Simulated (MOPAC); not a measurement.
GeNH4O (charge +1): property calculation

- system: GeNH4O, charge +1
- method: PM7-HH, closed shell, dispersion built in, COSMO solvent benzene (MOPAC 23.2.5)

The geometry is that of the parent species in another charge or spin state. The geometry comes from this level: PBE0-D4/def2-TZVP.

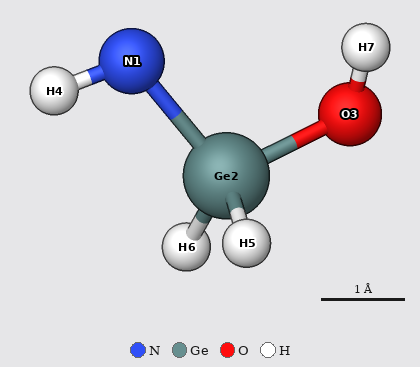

Figure 1. The input geometry (ball-and-stick view, seen at a tilt; atoms are numbered from 1 in the order of the input). Sticks mark near contacts. Bond lengths as drawn: Ge–H 1.54 Å, Ge–N 1.86 Å, Ge–O 1.77 Å, H–N 1.03 Å and H–O 0.96 Å.

Input file (run.mop)
```
PM7-HH DISP PL 1SCF DAMP=1.0 PULAY ITRY=80 BONDS EPS=2.27 PI CHARGE=1 AUX(PRECISION=6) THREADS=1


N     0.000000  0    0.000000  0    0.000000  0   0   0   0
Ge    1.860245  1    0.000000  0    0.000000  0   1   0   0
O     1.771538  1  106.466520  1    0.000000  0   2   1   0
H     1.025388  1  110.230220  1  170.079210  1   1   2   3
H     1.543852  1  110.772620  1 -116.726100  1   2   3   1
H     1.535530  1  112.629690  1  117.703920  1   2   5   3
H     0.960580  1  111.761970  1  156.164510  1   3   2   6
```

Hardware: 1 thread of Arm Neoverse N1, 54 GiB of memory available, shared host.

Launch command:
```bash
mopac run.mop
```

Log
```
MOPAC v23.2.5
PM7-HH CALCULATION RESULTS

 *  PM7        - The PM7 Hamiltonian to be used
 *
 *
 *
 *                 CHARGE ON SYSTEM = +1
 *
 *
 *
 *  EPS=2.27   - USE COSMO IMPLICIT SOLVATION MODEL
 *  PULAY      - PULAY'S METHOD TO BE USED IN SCF
 *  1SCF       - DO 1 SCF AND THEN STOP
 *  THREADS=1  - MULTI-THREADING NOT USED
 *  ITRY=      - DO A MAXIMUM OF    80 ITERATIONS FOR SCF
 *  DAMP=      - DAMP SCF OSCILLATIONS USING DAMP=  1.00
 *  AUX        - OUTPUT AUXILIARY INFORMATION
 *  DISP       - PRINT DISPERSION AND HYDROGEN BOND ENERGIES
 *  BONDS      - FINAL BOND-ORDER MATRIX TO BE PRINTED
 *  PI         - BONDS MATRIX, SPLIT INTO SIGMA-PI-DELL COMPONENTS, TO BE PRINTED
 *  PL         - MONITOR CONVERGENCE IN DENSITY MATRIX
PM7-HH DISP PL 1SCF DAMP=1.0 PULAY ITRY=80 BONDS EPS=2.27 PI CHARGE=1 AUX(PRECISION=6) THREADS=1

  ATOM    CHEMICAL      BOND LENGTH      BOND ANGLE     TWIST ANGLE
 NUMBER    SYMBOL       (ANGSTROMS)      (DEGREES)       (DEGREES)
   (I)                     NA:I           NB:NA:I       NC:NB:NA:I       NA    NB    NC
     1       N          0.00000000       0.0000000       0.0000000        0     0     0
     2      Ge          1.86024500  *    0.0000000       0.0000000        1     0     0
     3       O          1.77153800  *  106.4665200  *    0.0000000        2     1     0
     4       H          1.02538800  *  110.2302200  *  170.0792100  *     1     2     3
     5       H          1.54385200  *  110.7726200  * -116.7261000  *     2     3     1
     6       H          1.53553000  *  112.6296900  *  117.7039200  *     2     5     3
     7       H          0.96058000  *  111.7619700  *  156.1645100  *     3     2     6

          CARTESIAN COORDINATES

    NO.       ATOM           X           Y           Z

     1         N          0.0000      0.0000      0.0000
     2        Ge          1.8602      0.0000      0.0000
     3         O          2.3624      1.6989      0.0000
     4         H         -0.3546     -0.9477     -0.1658
     5         H          2.3276     -0.7091      1.2893
     6         H          2.4808     -0.6073     -1.2665
     7         H          1.7622      2.2477      0.5111

           Empirical Formula: H4 N O Ge  =     7 atoms

      MOLECULAR POINT GROUP   :   C1

      RHF CALCULATION, NO. OF DOUBLY OCCUPIED LEVELS = 9

 ITERATION   1 PLS= 0.100E+01 0.000E+00 ENERGY     2712.156375 DELTAE 2612.1563746
 ITERATION   2 PLS= 0.124E+01 0.000E+00 ENERGY      321.811930 DELTAE-2390.3444442
 ITERATION   3 PLS= 0.185E+00 0.000E+00 ENERGY      272.650354 DELTAE  -49.1615759
 ITERATION   4 PLS= 0.762E-01 0.000E+00 ENERGY      252.753494 DELTAE  -19.8968608
 ITERATION   5 PLS= 0.334E-01 0.000E+00 ENERGY      256.815750 DELTAE    4.0622566
 ITERATION   6 PLS= 0.281E-01 0.000E+00 ENERGY      255.686185 DELTAE   -1.1295653
 ITERATION   7 PLS= 0.211E-01 0.000E+00 ENERGY      251.658263 DELTAE   -4.0279220
 ITERATION   8 PLS= 0.905E-04 0.000E+00 ENERGY      254.028600 DELTAE    2.3703369
 ITERATION   9 PLS= 0.233E-04 0.000E+00 ENERGY      253.992891 DELTAE   -0.0357089
 ITERATION  10 PLS= 0.491E-05 0.000E+00 ENERGY      253.983525 DELTAE   -0.0093656
 ITERATION  11 PLS= 0.108E-05 0.000E+00 ENERGY      253.981023 DELTAE   -0.0025023
 ITERATION  12 PLS= 0.206E-06 0.000E+00 ENERGY      253.980524 DELTAE   -0.0004993
 ITERATION  13 PLS= 0.109E-06 0.000E+00 ENERGY      253.980044 DELTAE   -0.0004800
 ITERATION  14 PLS= 0.336E-07 0.000E+00 ENERGY      253.979881 DELTAE   -0.0001625
 ITERATION   1 PLS= 0.437E-08 0.000E+00 ENERGY      218.365247 DELTAE  118.3652467
 ITERATION   2 PLS= 0.252E-01 0.000E+00 ENERGY      217.756520 DELTAE   -0.6087272
 ITERATION   3 PLS= 0.133E-03 0.000E+00 ENERGY      217.670244 DELTAE   -0.0862753
 ITERATION   4 PLS= 0.347E-04 0.000E+00 ENERGY      217.636383 DELTAE   -0.0338614
 ITERATION   5 PLS= 0.432E-05 0.000E+00 ENERGY      217.631926 DELTAE   -0.0044573
 ITERATION   6 PLS= 0.585E-06 0.000E+00 ENERGY      217.631197 DELTAE   -0.0007287
 ITERATION   7 PLS= 0.698E-07 0.000E+00 ENERGY      217.631061 DELTAE   -0.0001359
 ITERATION   8 PLS= 0.310E-07 0.000E+00 ENERGY      217.630936 DELTAE   -0.0001250

 -------------------------------------------------------------------------------
 PM7-HH DISP PL 1SCF DAMP=1.0 PULAY ITRY=80 BONDS EPS=2.27 PI CHARGE=1 AUX(PRECISION=6) THREADS=1

     1SCF WAS SPECIFIED, SO BFGS WAS NOT USED
     SCF FIELD WAS ACHIEVED

                              PM7-HH CALCULATION

          FINAL HEAT OF FORMATION =        217.63089 KCAL/MOL =     910.56764 KJ/MOL

          TOTAL ENERGY            =     -14123.24609 KCAL/MOL = ELECTRONIC ENERGY + CORE-CORE REPULSION + SOLVATION ENERGY
          ENERGY OF ATOMS         =      14340.95545 KCAL/MOL
                              SUM =        217.70936 KCAL/MOL
          DISPERSION ENERGY       =         -0.13348 KCAL/MOL
          H - H CORRECTION ENERGY =          0.05501 KCAL/MOL
                              SUM =        217.63089 KCAL/MOL = FINAL HEAT OF FORMATION

          VAN DER WAALS AREA      =         98.76 SQUARE ANGSTROMS

          TOTAL ENERGY            =       -612.44192 EV
          ELECTRONIC ENERGY       =       -943.19268 EV
          CORE-CORE REPULSION     =        330.75076 EV

          DIELECTRIC ENERGY       =         -1.61050 EV
          COSMO AREA              =         98.76 SQUARE ANGSTROMS
          COSMO VOLUME            =         85.07 CUBIC ANGSTROMS

          IONIZATION POTENTIAL    =         13.757604 EV
          HOMO LUMO ENERGIES (EV) =        -13.758 -7.037
          NO. OF FILLED LEVELS    =          9
          MOLECULAR WEIGHT        =        106.6277         POINT GROUP:  C1

          MOLECULAR DIMENSIONS (Angstroms)

            Atom       Atom       Distance
            H     7    H     4     3.89222
            N     1    H     6     2.78025
            N     1    H     5     2.16534

          SCF CALCULATIONS        =          2

          WALL-CLOCK TIME         =      0.012 SECONDS
          COMPUTATION TIME        =      0.013 SECONDS

  ATOM    CHEMICAL      BOND LENGTH      BOND ANGLE     TWIST ANGLE
 NUMBER    SYMBOL       (ANGSTROMS)      (DEGREES)       (DEGREES)
   (I)                     NA:I           NB:NA:I       NC:NB:NA:I       NA    NB    NC
     1       N          0.00000000       0.0000000       0.0000000        0     0     0
     2      Ge          1.86024500  *    0.0000000       0.0000000        1     0     0
     3       O          1.77153800  *  106.4665200  *    0.0000000        2     1     0
     4       H          1.02538800  *  110.2302200  *  170.0792100  *     1     2     3
     5       H          1.54385200  *  110.7726200  * -116.7261000  *     2     3     1
     6       H          1.53553000  *  112.6296900  *  117.7039200  *     2     5     3
     7       H          0.96058000  *  111.7619700  *  156.1645100  *     3     2     6

                             CARTESIAN COORDINATES

   1    N        0.000000000     0.000000000     0.000000000
   2   Ge        1.860245000     0.000000000     0.000000000
   3    O        2.362396345     1.698879311     0.000000000
   4    H       -0.354572145    -0.947745714    -0.165762497
   5    H        2.327592380    -0.709098096     1.289280929
   6    H        2.480781758    -0.607338748    -1.266462063
   7    H        1.762162106     2.247663252     0.511144775

           Empirical Formula: H4 N O Ge  =     7 atoms

      MOLECULAR POINT GROUP   :   C1

                  EIGENVALUES
 -35.20167 -30.32980 -21.91994 -19.01784 -18.14733 -15.90540 -14.95112 -14.37452
 -13.75760  -7.03701  -3.72230  -2.98471  -1.36440  -0.70076   1.65955   3.65671

              NET ATOMIC CHARGES AND DIPOLE CONTRIBUTIONS

  ATOM NO.   TYPE          CHARGE      No. of ELECS.   s-Pop       p-Pop
    1          N          -0.116196        5.1162     1.79394     3.32226
    2         Ge           0.674623        3.3254     1.14348     2.18190
    3          O          -0.756035        6.7560     1.76868     4.98736
    4          H           0.285570        0.7144     0.71443
    5          H           0.271590        0.7284     0.72841
    6          H           0.258406        0.7416     0.74159
    7          H           0.382041        0.6180     0.61796
 DIPOLE           X         Y         Z       TOTAL
 POINT-CHG.    -1.756    -6.247     0.804     6.539
 HYBRID        -0.474    -0.026     0.039     0.477
 SUM           -2.230    -6.273     0.843     6.711

          ATOMIC ORBITAL ELECTRON POPULATIONS

     Atom    s        px        py        pz
    1  N   1.79394   1.51854   1.40745   0.39627
    2 Ge   1.14348   0.56907   0.60164   1.01119
    3  O   1.76868   1.67508   1.50751   1.80477
    4  H   0.71443
    5  H   0.72841
    6  H   0.74159
    7  H   0.61796

          SIGMA-PI BOND-ORDER MATRIX

                 S-SIGMA    P-SIGMA      P-PI     S-SIGMA    P-SIGMA      P-PI
                  N  1       N  1       N  1      Ge  2      Ge  2      Ge  2
------------------------------------------------------------------------------
 S-SIGMA  N  1   0.297503
 P-SIGMA  N  1   0.000000   1.344610
   P-PI   N  1   0.000000   0.000000   0.635676
 S-SIGMA Ge  2   0.014725   0.137700   0.000111   0.917490
 P-SIGMA Ge  2   0.124625   0.416295   0.004045   0.000000   2.105294
   P-PI  Ge  2   0.001931   0.000052   0.326021   0.000000   0.000000   0.461443
 S-SIGMA  O  3   0.000232   0.000009   0.005706   0.006257   0.188356   0.002493
 P-SIGMA  O  3   0.007845   0.019527   0.004422   0.146279   0.396779   0.013230
   P-PI   O  3   0.001314   0.001426   0.054177   0.006107   0.002254   0.106303
 S-SIGMA  H  4   0.146480   0.755644   0.000125   0.000209   0.000148   0.008316
 S-SIGMA  H  5   0.000003   0.013936   0.134928   0.292642   0.469870   0.000129
 S-SIGMA  H  6   0.000280   0.000015   0.104176   0.310620   0.502861   0.000028
 S-SIGMA  H  7   0.000068   0.000005   0.001964   0.002841   0.000061   0.002939

                 S-SIGMA    P-SIGMA      P-PI     S-SIGMA    S-SIGMA    S-SIGMA
                  O  3       O  3       O  3       H  4       H  5       H  6
------------------------------------------------------------------------------
 S-SIGMA  O  3   0.344483
 P-SIGMA  O  3   0.000000   1.308330
   P-PI   O  3   0.000000   0.000000   0.175011
 S-SIGMA  H  4   0.000735   0.006414   0.000129   0.918449
 S-SIGMA  H  5   0.000394   0.009069   0.000996   0.000220   0.926239
 S-SIGMA  H  6   0.000001   0.005310   0.002026   0.000027   0.002901   0.933226
 S-SIGMA  H  7   0.140301   0.699455   0.000280   0.000001   0.001151   0.004979

                 S-SIGMA
                  H  7
------------------
 S-SIGMA  H  7   0.854045

          BONDING CONTRIBUTION OF EACH M.O.

  1.0224  1.1292  1.6517  1.5472  1.4348  1.3812  0.8440  1.1804  1.0308 -0.9139
 -1.5188 -1.6161 -1.7282 -1.8954 -1.8354 -1.7140

            (VALENCIES)   BOND ORDERS

     1  N     (2.278)     2 Ge 1.026     4  H 0.902     5  H 0.149     6  H 0.104     3  O 0.095

     2 Ge     (3.484)     1  N 1.026     3  O 0.868     6  H 0.814     5  H 0.763

     3  O     (1.828)     2 Ge 0.868     7  H 0.840     1  N 0.095     5  H 0.010

     4  H     (0.918)     1  N 0.902

     5  H     (0.926)     2 Ge 0.763     1  N 0.149     3  O 0.010

     6  H     (0.933)     2 Ge 0.814     1  N 0.104

     7  H     (0.854)     3  O 0.840

 *                    *
 * JOB ENDED NORMALLY *
 *                    *

 TOTAL JOB TIME:             0.02 SECONDS

 == MOPAC DONE ==
```

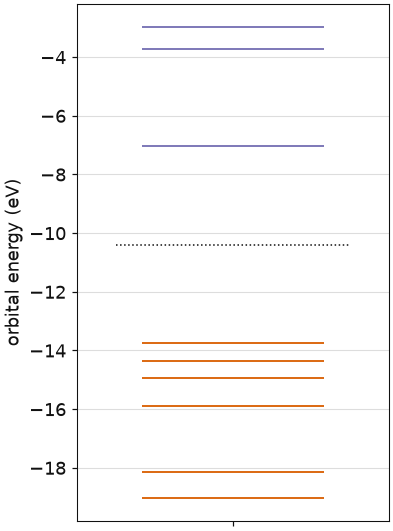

Figure 2. Orbital energies near the frontier; the dotted line parts filled from empty levels, and levels within 0.02 eV of each other stand side by side. Highest filled −13.76 eV, lowest empty −7.04 eV, 6.72 eV apart.

Summary

```csv
quantity,value
outcome,converged
total energy,−22.506825 hartree
dispersion energy,−0.000213 hartree
heat of formation,217.63 kcal/mol
basis functions,16
HOMO,−13.76 eV
LUMO,−7.04 eV
peak memory,0.11 GiB
```

MOPAC's energies along a path are heats of formation.
